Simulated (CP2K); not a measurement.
# GFN2-xTB run of GaHClO (SMILES [O][GaH][Cl])

What is the vertical electron affinity of GaHClO at GFN2-xTB? 

The calculation is run with CP2K 2026.2.

4 further runs of the same task are left out: 4 set aside as unsound or not needed.

## 1. Starting point

GaHClO: 4 atoms, total charge 0, spin state doublet. As SMILES, `[O][GaH][Cl]`. The coordinates come from a PBE0-D4/def2-TZVP relaxation.

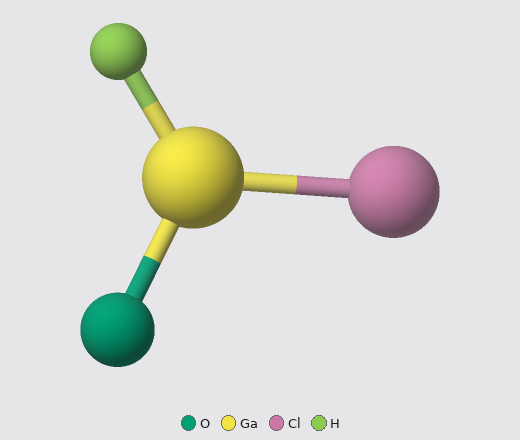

Viewed from a chosen angle; oxygen teal, gallium yellow, chlorine pink, hydrogen green.

## 2. A single-point energy at GFN2-xTB

job.inp

```
&GLOBAL
   PROJECT job
   RUN_TYPE ENERGY
   PRINT_LEVEL MEDIUM
&END GLOBAL

&FORCE_EVAL
   METHOD QUICKSTEP
   &DFT
      MULTIPLICITY 2
      SPIN_POLARIZED T
      &QS
         METHOD XTB
         EPS_DEFAULT 1.0E-10
         &XTB
            GFN_TYPE TBLITE
            &TBLITE
               METHOD GFN2
            &END TBLITE
            CHECK_ATOMIC_CHARGES F
         &END XTB
      &END QS
      &POISSON
         PERIODIC NONE
         POISSON_SOLVER ANALYTIC
      &END POISSON
      # SCF settings
      &SCF
         SCF_GUESS ATOMIC
         EPS_SCF 1.0E-07
         MAX_SCF 150
         ADDED_MOS 2
         &DIAGONALIZATION
            ALGORITHM STANDARD
         &END DIAGONALIZATION
         &MIXING
            METHOD DIRECT_P_MIXING
            ALPHA 0.4
         &END MIXING
         &SMEAR ON
            METHOD FERMI_DIRAC
            ELECTRONIC_TEMPERATURE [K] 300
            FIXED_MAGNETIC_MOMENT 1.0
         &END SMEAR
      &END SCF
      # extra output
      &PRINT
         &MOMENTS
            PERIODIC F
            REFERENCE COM
            MAX_MOMENT 1
         &END MOMENTS
         &MO ON
            ENERGIES T
            OCCUPATION_NUMBERS T
            NDIGITS 6
            &EACH
               QS_SCF 0
            &END EACH
            ADD_LAST NUMERIC
         &END MO
         &HIRSHFELD OFF
         &END HIRSHFELD
      &END PRINT
   &END DFT
   # structure
   &SUBSYS
      &CELL
         ABC 14.8 15 13.2
         PERIODIC NONE
      &END CELL
      &COORD
         O     -1.739800    -0.117700    -0.212200
         Ga     0.030900     0.144300    -0.061200
         Cl     1.050700    -1.557300     0.708800
         H      0.713700     1.470500    -0.455700
      &END COORD
      &TOPOLOGY
         &CENTER_COORDINATES
         &END CENTER_COORDINATES
      &END TOPOLOGY
   &END SUBSYS
&END FORCE_EVAL
```

On the command line:

```sh
$ OMP_NUM_THREADS=1 cp2k.psmp job.inp > job.out
```

Log:

```text
CP2K| version string:                                       CP2K version 2026.2
[...]
 GLOBAL| Method name                                                        CP2K
[...]
 GLOBAL| Run type                                                         ENERGY
[...]
                             - Atoms:                                          4
[...]
                             - Spherical basis functions:                     23
[...]
 Number of electrons:                                                          9
[...]
  *** SCF run converged in    44 steps ***
[...]
  Fermi energy:                                                -0.38908507495074
[...]
 TB_DIPOLE| Moment [Debye]          2.66167501       0.33089963       0.24985008
 TB_DIPOLE| Derivative [a.u.]       0.00000000       0.00000000       0.00000000
[...]
 ENERGY| Total FORCE_EVAL ( QS ) energy [hartree]            -10.303336381156187
[...]
```

Run time: 0.28 s. Hardware: 1 thread of Arm Neoverse V2, shared host.

## 3. The singlet anion, same level

calc.inp

```
&GLOBAL
  PROJECT_NAME calc
  RUN_TYPE ENERGY
  PRINT_LEVEL MEDIUM
&END GLOBAL
&FORCE_EVAL
  METHOD Quickstep
  &DFT
    CHARGE -1
    # Quickstep
    &QS
      METHOD XTB
      EPS_DEFAULT 1.0E-10
      &XTB
        GFN_TYPE TBLITE
        &TBLITE
          METHOD GFN2
        &END TBLITE
        CHECK_ATOMIC_CHARGES F
      &END XTB
    &END QS
    # isolated system
    &POISSON
      PERIODIC NONE
      POISSON_SOLVER ANALYTIC
    &END POISSON
    &SCF
      SCF_GUESS ATOMIC
      EPS_SCF 1.0E-07
      MAX_SCF 150
      ADDED_MOS 2
      &DIAGONALIZATION
        ALGORITHM STANDARD
      &END DIAGONALIZATION
      &MIXING
        METHOD DIRECT_P_MIXING
        ALPHA 0.4
      &END MIXING
      &SMEAR ON
        METHOD FERMI_DIRAC
        ELECTRONIC_TEMPERATURE [K] 300
      &END SMEAR
    &END SCF
    &PRINT
      &MOMENTS
        PERIODIC F
        REFERENCE COM
        MAX_MOMENT 1
      &END MOMENTS
      &MO ON
        ENERGIES T
        OCCUPATION_NUMBERS T
        NDIGITS 6
        &EACH
          QS_SCF 0
        &END EACH
        ADD_LAST NUMERIC
      &END MO
      &HIRSHFELD OFF
      &END HIRSHFELD
    &END PRINT
  &END DFT
  &SUBSYS
    &CELL
      ABC 14.8 15 13.2
      PERIODIC NONE
    &END CELL
    &COORD
      O     -1.739800    -0.117700    -0.212200
      Ga     0.030900     0.144300    -0.061200
      Cl     1.050700    -1.557300     0.708800
      H      0.713700     1.470500    -0.455700
    &END COORD
    &TOPOLOGY
      &CENTER_COORDINATES
      &END CENTER_COORDINATES
    &END TOPOLOGY
  &END SUBSYS
&END FORCE_EVAL
```

On the command line:

```sh
$ OMP_NUM_THREADS=1 cp2k.psmp -i calc.inp -o calc.out
```

Log:

```text
CP2K| version string:                                       CP2K version 2026.2
[...]
 GLOBAL| Method name                                                        CP2K
[...]
 GLOBAL| Run type                                                         ENERGY
[...]
                             - Atoms:                                          4
[...]
                             - Spherical basis functions:                     23
[...]
 Number of electrons:                                                         18
[...]
  *** SCF run converged in    23 steps ***
[...]
  Fermi energy:                                                -0.09279152492231
[...]
 TB_DIPOLE| Moment [Debye]          3.36604130      -0.32795201       0.59200564
 TB_DIPOLE| Derivative [a.u.]       0.00000000       0.00000000       0.00000000
[...]
 ENERGY| Total FORCE_EVAL ( QS ) energy [hartree]            -10.629271106308703
[...]
```

Wall time 0.22 s (1 thread of Arm Neoverse V2, shared host).

## 4. Summary of results

At GFN2-xTB:

```
                                                 quantity         value
                             doublet GaHClO: total energy  -10.30334 Eh
doublet GaHClO: dipole moment (from atomic charges alone)        2.69 D
       doublet GaHClO: HOMO energy (highest over α and β)     -12.56 eV
        doublet GaHClO: LUMO energy (lowest over α and β)     -12.32 eV
                        doublet GaHClO: dispersion energy  -4.73 kJ/mol
                              singlet anion: total energy  -10.62927 Eh
                               singlet anion: HOMO energy      -5.35 eV
                               singlet anion: LUMO energy      -1.63 eV
                             singlet anion: HOMO–LUMO gap       3.72 eV
                         singlet anion: dispersion energy  -5.88 kJ/mol
        vertical electron affinity (to the singlet anion)      8.869 eV
```

What this shows: At fixed nuclei the extra electron is bound by 8.87 eV (856 kJ/mol). A minimal valence basis can't be trusted even for the sign of an electron affinity. xTB total energies overstate such differences by several eV unless an empirical shift is taken off; none is applied here. The dipole (doublet GaHClO) comes from point charges on the atoms alone, without atomic dipoles, so it is partial.
